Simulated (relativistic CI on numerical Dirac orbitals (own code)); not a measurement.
## Relativistic CI calculation for Pa⁵⁺

System: Pa⁵⁺.
Method: Dirac-Coulomb-Breit CI, KLI orbitals optimised for each configuration, model QED (radiative potential, 1s self-energy scaled to tabulated hydrogen-like ionisation energies), multiplet model of core-to-valence dipole absorption in a parametric crystal field (relativistic CI on numerical Dirac orbitals, in-house).

Key numbers:

```tsv
quantity	value
outcome	converged
hardware	1 CPU thread, shared host
```

Remarks:

Caveats: free-ion energies, so absolute edge positions are off by a few eV from solids.

Input:
```
atom Pa  Z=91  charge=5  electrons=86
nucleus A=231  rms_radius_fm=5.6995
hamiltonian dirac-coulomb  breit=on  qed=on  c_scale=1
orbitals kli  potential=per-configuration
slater_scale 1
correlation none
mixing on
configurations
  [Xe] 4f14 5d10 6s2 6p6
  [Kr] 4d9 4f14 5s2 5p6 5d10 5f 6s2 6p6
end
absorption N4,5 T=300 lorentz=3 gauss=0.5
crystal_field Oh B40=13200 B60=680
```

The program writes its results to a structured record and prints no log; tables and figures of this report are taken from that record.

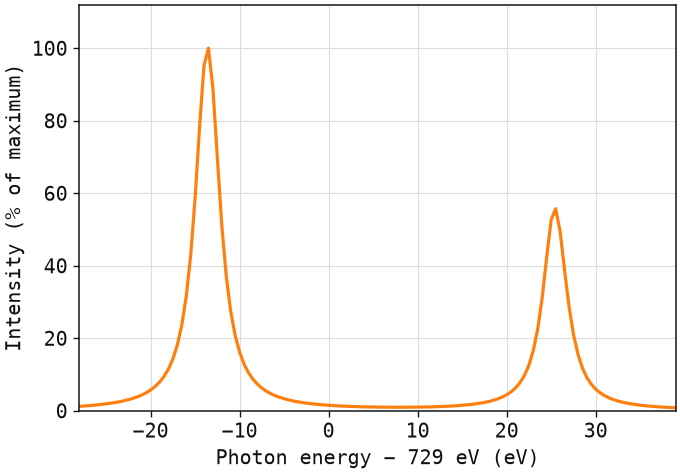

Figure 1. N₄,₅ X-ray absorption of Pa⁵⁺ (protactinium, Z = 91), [Rn], in a field of Oh symmetry with B40 = 13,200, B60 = 680 cm⁻¹ (Wybourne parameters). Multiplet model: relativistic Dirac–Coulomb–Breit theory, one configuration a step, Slater integrals scaled by 1, 300 K, Voigt broadening (Lorentzian 3 eV, Gaussian 0.5 eV full widths), computed with a radial Dirac CI code. The main maxima lie at 715.4 eV (100) and 754.4 eV (56), heights in % of the largest; the centroid is at 729.2 eV. The lower edge holds 0.65 of the intensity (branching ratio, edges parted at 735 eV), and the core spin-orbit splitting of the orbitals is 40.3 eV. The ground state has S = 0.00.
